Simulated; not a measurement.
## Core levels in a random alloy: Al7Cd (Cd on 12 % of the Al sites, one arrangement)

Wanted: how composition and neighbours shift and broaden the core lines of Al7Cd (Cd on 12 % of the Al sites, one arrangement). Spin–orbit coupling is left out of the bands throughout.

Calculated with an electronic-structure code; DFT, PBE, plane-wave PAW, default files, scalar-relativistic.

## 1. The structure

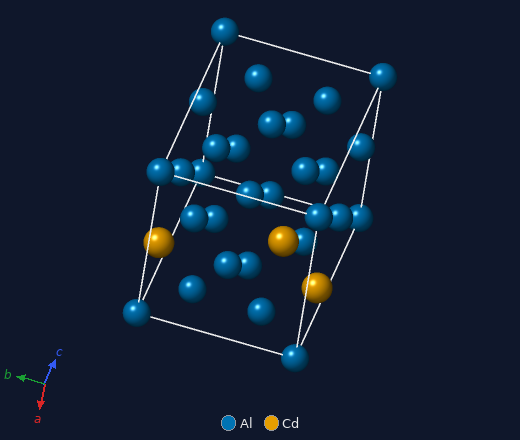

The starting structure, seen from a free direction (aluminium blue, cadmium orange). Some periodic images of atoms are drawn too.

Coordinates:

```cif
data_structure
_symmetry_space_group_name_H-M 'P 1'
_symmetry_Int_Tables_number 1
_cell_length_a 7.1064
_cell_length_b 7.1064
_cell_length_c 7.1064
_cell_angle_alpha 109.471
_cell_angle_beta 109.471
_cell_angle_gamma 109.471
_cell_volume 276.27
loop_
_atom_site_label
_atom_site_type_symbol
_atom_site_fract_x
_atom_site_fract_y
_atom_site_fract_z
_atom_site_occupancy
Al1 Al 0.00000 0.25000 0.75000 1
Al2 Al 0.00000 0.50000 0.50000 1
Al3 Al 0.00000 0.75000 0.25000 1
Al4 Al 0.25000 0.00000 0.75000 1
Al5 Al 0.00000 0.00000 0.00000 1
Al6 Al 0.25000 0.25000 0.50000 1
Al7 Al 0.25000 0.50000 0.25000 1
Al8 Al 0.50000 0.75000 0.75000 1
Al9 Al 0.25000 0.75000 0.00000 1
Al10 Al 0.50000 0.00000 0.50000 1
Cd11 Cd 0.50000 0.25000 0.25000 1
Al12 Al 0.75000 0.50000 0.75000 1
Al13 Al 0.50000 0.50000 0.00000 1
Al14 Al 0.75000 0.75000 0.50000 1
Cd15 Cd 0.75000 0.00000 0.25000 1
Al16 Al 0.75000 0.25000 0.00000 1
```

## 2. Relaxing the atoms

Atoms near a foreign or missing neighbour move off the ideal sites, so they are relaxed first.

input.yaml

```yaml
crystal:
  lattice:
    - [-4.1028841955, 4.1028841955, 4.1028841955]
    - [4.1028841955, -4.1028841955, 4.1028841955]
    - [4.1028841955, 4.1028841955, -4.1028841955]
  atoms:
    - { symbol: Al, position: [0.0, 0.25, 0.75] }
    - { symbol: Al, position: [0.0, 0.5, 0.5] }
    - { symbol: Al, position: [0.0, 0.75, 0.25] }
    - { symbol: Al, position: [0.25, 0.0, 0.75] }
    - { symbol: Al, position: [0.0, 0.0, 0.0] }
    - { symbol: Al, position: [0.25, 0.25, 0.5] }
    - { symbol: Al, position: [0.25, 0.5, 0.25] }
    - { symbol: Al, position: [0.5, 0.75, 0.75] }
    - { symbol: Al, position: [0.25, 0.75, 0.0] }
    - { symbol: Al, position: [0.5, 0.0, 0.5] }
    - { symbol: Cd, position: [0.5, 0.25, 0.25] }
    - { symbol: Al, position: [0.75, 0.5, 0.75] }
    - { symbol: Al, position: [0.5, 0.5, 0.0] }
    - { symbol: Al, position: [0.75, 0.75, 0.5] }
    - { symbol: Cd, position: [0.75, 0.0, 0.25] }
    - { symbol: Al, position: [0.75, 0.25, 0.0] }
kpoints:
  mp_grid: { grid: [4, 4, 4] }
scf:
  occupations: { method: fermi_dirac, width: 0.08 }
  n_extra_bands: 16
hamiltonian:
  xc: pbe
  pseudopotentials: { kind: paw }
output:
  forces: true
relax:
  f_tol: 0.04
  max_steps: 35
  cell: {}
```

Run with:

```console
$ dft run input.yaml --threads 4 --pin off --max-ram 14336MiB --backend cpu --events-out ev --progress --plain --runs-dir out
```

Numbers of over 12 decimals in the logs are rounded to 6 here.

The log of the run:

```text
scf.n_extra_bands = 16 over 41 filled bands (N_el = 82.0): the run solves 57 bands
Engine: dft, aarch64-unknown-linux-gnu
Pseudopotentials: kind: paw
Pseudopotential: Al, paw, valence charge 3, recommended cutoff 420 eV (normal), Al.paw
Pseudopotential: Cd, paw, valence charge 20, recommended cutoff 420 eV (normal), Cd.paw
Functional definition: PBE
  parameter kappa = 0.804
  parameter beta = 0.066725
  exchange = pbe_x(kappa = kappa, mu = beta*pi^2/3)
  correlation = pbe_c(beta = beta)
Crystal: 16 atoms, lattice volume = 276.266 Å³
Basis set: ecut = 420 eV, 5425 PW (Γ), exchange–correlation on 96×96×96 points (8 copies of the dense FFT grid, shifted against one another)
Bands: 57, of which v1, the nominal top of the filled ones, is band 41 counted from 1 (40 counted from 0)
Symmetry: 8 space group operations
Space group: Fmmm (ITA 69), of the structure as read, at distance tolerance 6.5e-5 Å
k-points: 18 of 64
Non-local potential: Al, projectors of the file, l = 0: 2, l = 1: 2, l = 2: 1
Non-local potential: Cd, projectors of the file, l = 0: 3, l = 1: 2, l = 2: 2, l = 3: 1
PAW form: soft (Blöchl's): semilocal exchange-correlation on the pseudo side does not see the compensation charge
PAW one-centre angular grid: Al, 110 points (default); XC on 64 Gauss nodes
PAW one-centre angular grid: Cd, 590 points (default); XC on 64 Gauss nodes
Initial density: superposition of atomic densities (neutral atoms: chi_scale 0, normalization atom), corrected by the library's trained network
Initial wavefunctions: pseudopotential atomic-orbital guess
Functional: x = pbe(κ = 0.804, μ = 0.219515), c = pbe(β = 0.066725)
SCF iter   1: F=—  HF=-24033.034415 eV  |F-HF|=—  |Δ(HF+E_count)|=         —  Δρ=1.18e-3  dr2=6.71e-3  ethr=1.77e-3  ⟨swp⟩=7.1  Hψ=4402  notcnv=0  defer=13
preconditioner: auto → Kerker (q_TF=auto, 2.228 Å⁻¹)  [metal: Δε(μ)=0.103 eV  Ē_g=8.138 eV  σ=0.080 eV  W_gap=0.29  n_scr=54 (ndim 8)  ℏωp=18.1 eV  f_vac=0.000  D(μ)=7.01/eV (n_scr^D=42)]
SCF iter   2: F=—  HF=-24033.038926 eV  |F-HF|=—  |Δ(HF+E_count)|=   4.51e-3  Δρ=6.38e-4  dr2=1.41e-3  ethr=8.18e-6  ⟨swp⟩=2.3  Hψ=1715  notcnv=0  defer=19
SCF iter   3: F=—  HF=-24033.038857 eV  |F-HF|=—  |Δ(HF+E_count)|=   6.87e-5  Δρ=2.21e-4  dr2=1.97e-4  ethr=1.72e-6  ⟨swp⟩=2.3  Hψ=1251  notcnv=0  defer=19
SCF iter   4: F=—  HF=-24033.038830 eV  |F-HF|=—  |Δ(HF+E_count)|=   2.68e-5  Δρ=4.82e-5  dr2=1.67e-5  ethr=2.40e-7  ⟨swp⟩=2.6  Hψ=1524  notcnv=0  defer=19
SCF iter   5: F=—  HF=-24033.039174 eV  |F-HF|=—  |Δ(HF+E_count)|=   3.44e-4  Δρ=4.02e-5  dr2=3.88e-6  ethr=2.03e-8  ⟨swp⟩=2.0  Hψ=1545  notcnv=0  defer=19
SCF iter   6: F=—  HF=-24033.039173 eV  |F-HF|=—  |Δ(HF+E_count)|=   1.11e-6  Δρ=9.17e-6  dr2=7.11e-7  ethr=4.73e-9  ⟨swp⟩=2.0  Hψ=1296  notcnv=0  defer=19
SCF iter   7: F=-24033.039173 eV  HF=-24033.039173 eV  |F-HF|=6.14e-8  |Δ(HF+E_count)|=   1.66e-7  Δρ=2.58e-6  dr2=7.46e-8  ethr=1.22e-10  ⟨swp⟩=2.7  Hψ=3423  notcnv=0
SCF 1 converged in 7 iterations: F = -24033.039173 eV  dr2 = 7.46e-8
  greatest PAW one-centre occupation: 1.000 electrons in one spin orbital (limit 2), on the Cd atom at site 14 (counted from 0), in its partial waves of l = 0
relax step   1: F+E_penalty+E_count = -24033.03917275 eV  Δ(F+E_penalty+E_count) = +0.000e0 eV  max|allowed force component| = 4.651e-1 eV/Å  Δτ_max = 0.0000 Å  P = +0.691 GPa  Ω = 276.266 Å³  (7 SCF iters, dr2 threshold 1.00e-7 eV, accepted)
Crystal: 16 atoms, lattice volume = 280.530 Å³
Basis set: ecut = 420 eV, 5441 PW (Γ), exchange–correlation on 96×96×96 points (8 copies of the dense FFT grid, shifted against one another)
Initial density: handed on by an earlier stage of this run
Initial wavefunctions: those handed on with the density
iter 1 solved again at ethr=3.23e-4 eV; its pass at ethr=3.10e-3 eV (dr2=2.65e-1 eV) is discarded
SCF iter   1: F=—  HF=-24033.261180 eV  |F-HF|=—  |Δ(HF+E_count)|=         —  Δρ=5.05e-3  dr2=2.70e-1  ethr=3.23e-4  ⟨swp⟩=2.6  Hψ=5496  notcnv=0  defer=1
preconditioner: auto → Kerker (q_TF=auto, 2.223 Å⁻¹)  [metal: Δε(μ)=0.061 eV  Ē_g=8.018 eV  σ=0.080 eV  W_gap=0.18  n_scr=54 (ndim 8)  ℏωp=18.0 eV  f_vac=0.000  D(μ)=4.54/eV (n_scr^D=18)]
SCF iter   2: F=—  HF=-24033.217217 eV  |F-HF|=—  |Δ(HF+E_count)|=   4.40e-2  Δρ=3.04e-3  dr2=1.11e-1  ethr=3.23e-4  ⟨swp⟩=1.0  Hψ=1035  notcnv=0  defer=1
SCF iter   3: F=—  HF=-24033.190616 eV  |F-HF|=—  |Δ(HF+E_count)|=   2.66e-2  Δρ=6.83e-4  dr2=1.04e-3  ethr=1.35e-4  ⟨swp⟩=2.0  Hψ=1344  notcnv=0  defer=1
SCF iter   4: F=—  HF=-24033.190355 eV  |F-HF|=—  |Δ(HF+E_count)|=   2.61e-4  Δρ=2.09e-4  dr2=1.69e-4  ethr=1.27e-6  ⟨swp⟩=2.1  Hψ=1663  notcnv=0  defer=1
SCF iter   5: F=—  HF=-24033.190330 eV  |F-HF|=—  |Δ(HF+E_count)|=   2.47e-5  Δρ=5.15e-5  dr2=1.15e-5  ethr=2.06e-7  ⟨swp⟩=2.1  Hψ=1562  notcnv=0  defer=1
SCF iter   6: F=-24033.190329 eV  HF=-24033.190329 eV  |F-HF|=6.54e-8  |Δ(HF+E_count)|=   1.55e-6  Δρ=7.27e-6  dr2=1.96e-7  ethr=1.95e-9  ⟨swp⟩=4.3  Hψ=2925  notcnv=0
SCF 2 converged in 6 iterations: F = -24033.190329 eV  dr2 = 1.96e-7
relax step   2: F+E_penalty+E_count = -24033.19032858 eV  Δ(F+E_penalty+E_count) = -1.512e-1 eV  max|allowed force component| = 2.182e-1 eV/Å  Δτ_max = 0.1233 Å  P = -0.314 GPa  Ω = 280.530 Å³  energy of the carried Pulay correction = -1.687e-3 eV  (6 SCF iters, dr2 threshold 1.60e-6 eV, accepted)
Crystal: 16 atoms, lattice volume = 279.114 Å³
Basis set: ecut = 420 eV, 5433 PW (Γ), exchange–correlation on 96×96×96 points (8 copies of the dense FFT grid, shifted against one another)
iter 1 solved again at ethr=2.94e-5 eV; its pass at ethr=3.10e-3 eV (dr2=2.41e-2 eV) is discarded
SCF iter   1: F=—  HF=-24033.238217 eV  |F-HF|=—  |Δ(HF+E_count)|=         —  Δρ=1.55e-3  dr2=2.55e-2  ethr=2.94e-5  ⟨swp⟩=2.4  Hψ=4375  notcnv=0
preconditioner: auto → Kerker (q_TF=auto, 2.224 Å⁻¹)  [metal: Δε(μ)=0.031 eV  Ē_g=8.055 eV  σ=0.080 eV  W_gap=0.10  n_scr=54 (ndim 8)  ℏωp=18.1 eV  f_vac=0.000  D(μ)=5.67/eV (n_scr^D=42)]
SCF iter   2: F=—  HF=-24033.234100 eV  |F-HF|=—  |Δ(HF+E_count)|=   4.12e-3  Δρ=9.42e-4  dr2=1.03e-2  ethr=2.94e-5  ⟨swp⟩=1.0  Hψ=1026  notcnv=0
SCF iter   3: F=—  HF=-24033.231656 eV  |F-HF|=—  |Δ(HF+E_count)|=   2.44e-3  Δρ=1.36e-4  dr2=4.01e-5  ethr=1.25e-5  ⟨swp⟩=2.0  Hψ=1306  notcnv=0
SCF iter   4: F=—  HF=-24033.231718 eV  |F-HF|=—  |Δ(HF+E_count)|=   6.21e-5  Δρ=6.11e-5  dr2=1.22e-5  ethr=1.95e-9  ⟨swp⟩=4.9  Hψ=3307  notcnv=0
SCF iter   5: F=-24033.231715 eV  HF=-24033.231716 eV  |F-HF|=5.91e-7  |Δ(HF+E_count)|=   1.75e-6  Δρ=1.70e-5  dr2=1.27e-6  ethr=1.95e-9  ⟨swp⟩=2.7  Hψ=3454  notcnv=0
SCF 3 converged in 5 iterations: F = -24033.231715 eV  dr2 = 1.27e-6
relax step   3: F+E_penalty+E_count = -24033.23171540 eV  Δ(F+E_penalty+E_count) = -4.139e-2 eV  max|allowed force component| = 1.576e-2 eV/Å  Δτ_max = 0.0350 Å  P = -0.139 GPa  Ω = 279.114 Å³  energy of the carried Pulay correction = -1.130e-3 eV  (5 SCF iters, dr2 threshold 1.60e-6 eV, accepted)
[...]
relax step   4: F+E_penalty+E_count = -24033.23240995 eV  Δ(F+E_penalty+E_count) = -6.946e-4 eV  max|allowed force component| = 3.014e-3 eV/Å  Δτ_max = 0.0037 Å  P = +0.058 GPa  Ω = 278.349 Å³  energy of the carried Pulay correction = -8.273e-4 eV  (5 SCF iters, dr2 threshold 8.61e-8 eV, accepted)
[...]
relax step   5: F+E_penalty+E_count = -24033.23237769 eV  Δ(F+E_penalty+E_count) = +3.227e-5 eV  max|allowed force component| = 6.854e-4 eV/Å  Δτ_max = 0.0007 Å  P = +0.001 GPa  Ω = 278.569 Å³  energy of the carried Pulay correction = -9.142e-4 eV  (5 SCF iters, dr2 threshold 1.27e-8 eV, accepted)
Initial wavefunctions: pseudopotential atomic-orbital guess (no wavefunctions were taken with the density)
iter 1 solved again at ethr=1.66e-6 eV; its pass at ethr=3.10e-3 eV (dr2=1.36e-3 eV) is discarded
SCF iter   1: F=—  HF=-24033.233235 eV  |F-HF|=—  |Δ(HF+E_count)|=         —  Δρ=1.26e-5  dr2=6.49e-8  ethr=1.66e-6  ⟨swp⟩=2.7  Hψ=6315  notcnv=0
eigensolver tolerance schedule: the retry pair's looser diagonalisation over-reported the residual by 20998.87 of it (diagonalisation noise at an unbounded share of the residual, at the tolerance the schedule requests for it); recorded, not acted on — ethr = c·dr2/N_el stays at c = 1.0e-1
preconditioner: auto → Kerker (q_TF=auto, 2.225 Å⁻¹)  [metal: Δε(μ)=0.015 eV  Ē_g=8.064 eV  σ=0.080 eV  W_gap=0.05  n_scr=54 (ndim 8)  ℏωp=18.1 eV  f_vac=0.000  D(μ)=5.55/eV (n_scr^D=42)]
SCF iter   2: F=—  HF=-24033.233292 eV  |F-HF|=—  |Δ(HF+E_count)|=   5.71e-5  Δρ=6.38e-6  dr2=1.79e-8  ethr=7.91e-11  ⟨swp⟩=3.0  Hψ=2113  notcnv=0
SCF iter   3: F=—  HF=-24033.233292 eV  |F-HF|=—  |Δ(HF+E_count)|=   6.70e-8  Δρ=1.48e-6  dr2=1.07e-9  ethr=2.19e-11  ⟨swp⟩=2.2  Hψ=1607  notcnv=0
SCF iter   4: F=-24033.233293 eV  HF=-24033.233293 eV  |F-HF|=3.64e-12  |Δ(HF+E_count)|=   3.67e-9  Δρ=1.31e-7  dr2=4.67e-11  ethr=1.00e-12  ⟨swp⟩=4.1  Hψ=3187  notcnv=0
SCF 6 converged in 4 iterations: F = -24033.233293 eV  dr2 = 4.67e-11
relax step   6: F+E_penalty+E_count = -24033.23329250 eV  Δ(F+E_penalty+E_count) = -9.148e-4 eV  max|allowed force component| = 6.603e-4 eV/Å  Δτ_max = 0.0000 Å  P = +0.005 GPa  Ω = 278.569 Å³  stress off target by 6.38e-3 GPa  SCF on the basis re-selected at this cell (its energy is not comparable with the rows above)  (4 SCF iters)
basis re-selected at this cell: Δ(F+E_penalty+E_count) = -9.148e-4 eV, ΔP = +0.004 GPa vs the last step (what re-selecting the basis moved, of the pressure what is left beyond the Pulay correction that the steps carried, after the strain that the cell walked since its last selection, with what the two solves' SCF thresholds leave and, on support functions, any second-order correction that the steps lacked; it is no m [...]
SCF converged after 4 iterations
Free energy (F): -24033.233293 eV
Harris-Foulkes:  -24033.233293 eV  (|F-HF|=3.64e-12)
Internal energy: -24033.118031 eV  (E = F + TS)
E sigma→0 (E₀):  -24033.175662 eV
Entropy (-TS):   -0.115262 eV (-7.204 meV/atom)
Fermi energy:    8.835134 eV
--- Per-component energies (eV) ---
  E_band       = -836.386129
  E_kinetic    = 1322.219430
  E_local      = -9797.566274  (includes V_loc(G=0)·N_el)
  E_nonlocal   = 207.777294
  E_hartree    = 4701.445501
  E_xc         = -909.148924
  E_vxc        = -848.132211  (∫ρ·V_xc dr)
  E_paw        = -14704.094827  (= ΣΔE_a)
  E_vpaw       = -1123.575180  (= ΣTr[D̂ρ^β])
  E_aug_tail   = -0.000004  (compensation charges beyond the density's cutoff)
  E_ewald      = -4853.750228
  E_smearing   = -0.115262  (= −TS)
  E_closure    = 0.000000  (closes the sum)
  Σ components = -24033.233293   (vs F -24033.233293, Δ=0.00e0)
--- Forces (eV/Å), atoms counted from 1 ---
  atom   1  Al    -0.00043842     0.00001138    -0.00000000
  atom   2  Al    -0.00000121    -0.00000121     0.00066026
  atom   3  Al     0.00034552    -0.00034552    -0.00000000
  atom   4  Al     0.00043842    -0.00001138     0.00000000
  atom   5  Al     0.00004202     0.00004202    -0.00000000
  atom   6  Al    -0.00004202    -0.00004202     0.00000000
  atom   7  Al    -0.00034552     0.00034552     0.00000000
  atom   8  Al    -0.00001138     0.00043842    -0.00000000
  atom   9  Al     0.00000121     0.00000121    -0.00066026
  atom  10  Al    -0.00000121    -0.00000121    -0.00066026
  atom  11  Cd    -0.00034644     0.00034644     0.00000000
  atom  12  Al     0.00001138    -0.00043842     0.00000000
  atom  13  Al     0.00004202     0.00004202    -0.00000000
  atom  14  Al    -0.00004202    -0.00004202     0.00000000
  atom  15  Cd     0.00034644    -0.00034644    -0.00000000
  atom  16  Al     0.00000121     0.00000121     0.00066026
  max |Σ_I F_I| component: 8.67e-19 eV/Å
--- Stress (GPa, compression-positive) ---
        0.005596       0.000779      -0.000000
        0.000779       0.005596       0.000000
       -0.000000       0.000000       0.002365
  P = ⅓ Tr σ = 0.0045 GPa (0.045 kbar)
--- Relaxed structure (5 steps of the walk, 5 accepted, 1 SCFs on fresh bases) ---
  F+E_penalty+E_count = -24033.23329250 eV   max|allowed force component| = 6.603e-4 eV/Å   (the final SCF, on the basis selected at the relaxed cell)
  cell:  # Å, volume = 278.5687 Å³
    - [-4.103384, 4.103384, 4.106441]
    - [4.103384, -4.103384, 4.106441]
    - [4.132992, 4.132992, -4.106441]
  atoms:
    - { symbol: Al, position: [0.00432866, 0.253024, 0.757352] }
    - { symbol: Al, position: [0.013405, 0.513405, 0.509407] }
    - { symbol: Al, position: [0.00380815, 0.746192, 0.250000] }
    - { symbol: Al, position: [0.245671, -0.00302353, 0.742648] }
    - { symbol: Al, position: [-0.00446073, -0.00446073, -0.00892145] }
    - { symbol: Al, position: [0.254461, 0.254461, 0.508921] }
    - { symbol: Al, position: [0.246192, 0.503808, 0.250000] }
    - { symbol: Al, position: [0.496976, 0.745671, 0.742648] }
    - { symbol: Al, position: [0.236595, 0.736595, -0.00940716] }
    - { symbol: Al, position: [0.496003, -0.00399743, 0.509407] }
    - { symbol: Cd, position: [0.497553, 0.252447, 0.25] }
    - { symbol: Al, position: [0.753024, 0.504329, 0.757352] }
    - { symbol: Al, position: [0.495539, 0.495539, -0.00892145] }
    - { symbol: Al, position: [0.754461, 0.754461, 0.508921] }
    - { symbol: Cd, position: [0.752447, -0.0024469, 0.25] }
    - { symbol: Al, position: [0.753997, 0.253997, -0.00940716] }
```

Elapsed: 17 s, on 4 threads of Arm Neoverse V2, shared host; peak memory 0.83 GiB.

Relaxation path:

```
step  energy less that of the first step (eV)  largest force component (eV/Å)  pressure (GPa)  volume (Å³)
   1                                   0.0000                          0.4651            0.69       276.27
   2                                  -0.1512                          0.2182           -0.31       280.53
   3                                  -0.1925                          0.0158           -0.14       279.11
   4                                  -0.1932                          0.0030            0.06       278.35
   5                                  -0.1932                          0.0007            0.00       278.57
  6*                                  -0.1941                          0.0007            0.00       278.57
```

Relaxation steps marked * repeat the geometry before them on a plane-wave basis chosen anew for their cell, so energy and pressure can jump there.

The run keeps the 8 symmetry operations that it works with, so distortions that break them were not tested.

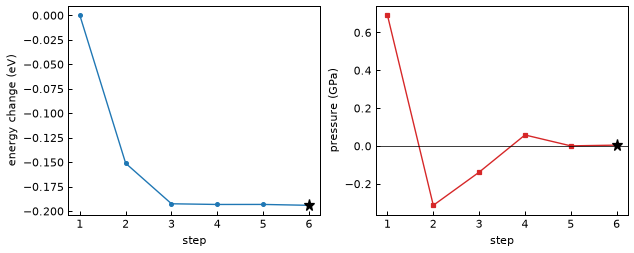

Energy and pressure along the relaxation. Stars mark steps on a basis chosen anew.

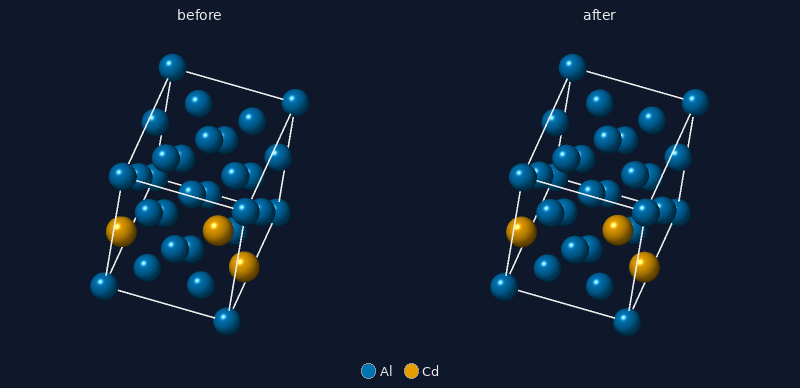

Before and after, at one scale.

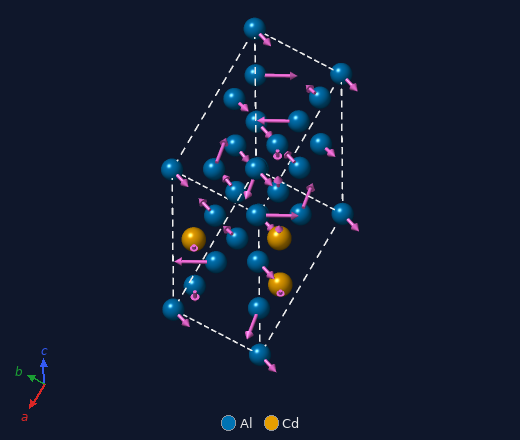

Displacements in the relaxation, exaggerated, measured against the changing cell; the longest in the cell stands for 0.09 Å. Some periodic images of atoms are drawn too.

```
conventional cell, symmetrised  before   after  change
                         a (Å)   8.206   8.213  +0.1 %
                         b (Å)  11.605  11.606  +0.0 %
                         c (Å)  11.605  11.690  +0.7 %
              volume (Å³/atom)   17.27   17.41  +0.8 %
```

The atoms that moved most (Å, as changes of fractional coordinates times the final cell):

```
atom      dx      dy      dz  length
Al16  -0.039  -0.039   0.071   0.090
 Al2   0.039   0.039   0.071   0.090
 Al9  -0.039  -0.039  -0.071   0.090
Al10   0.039   0.039  -0.071   0.090
 Al5  -0.037  -0.037   0.000   0.052
Al13  -0.037  -0.037   0.000   0.052
 Al6   0.037   0.037   0.000   0.052
Al14   0.037   0.037   0.000   0.052
```

Numbers from this step:

```yaml
free_energy: -24033.2333 eV
energy_at_zero_smearing: -24033.1757 eV
smearing_term_ts: 0.1153 eV
fermi_energy: 8.835 eV
symmetry_operations: 8
pressure: 0.004519 GPa
```

The relaxation ends with a largest force component of 6.6e-4 eV/Å and a pressure of 0.00 GPa.

[end of part 1 of 3]

[Logs are printed without paths, hosts, clocks, repeated set-up lines and the standing remarks that a program may print on its own settings, such as how far it seeks lower states.]

[Hosts, paths, dates, database ids (printed as entryN), source tags and the programs' standing remarks are cut or masked in the printed files.]

[Maps of the electrostatic potential energy from the program leave out the sawtooth potential of an applied field or a dipole correction, so their vacuum need not be flat; work functions include it.]
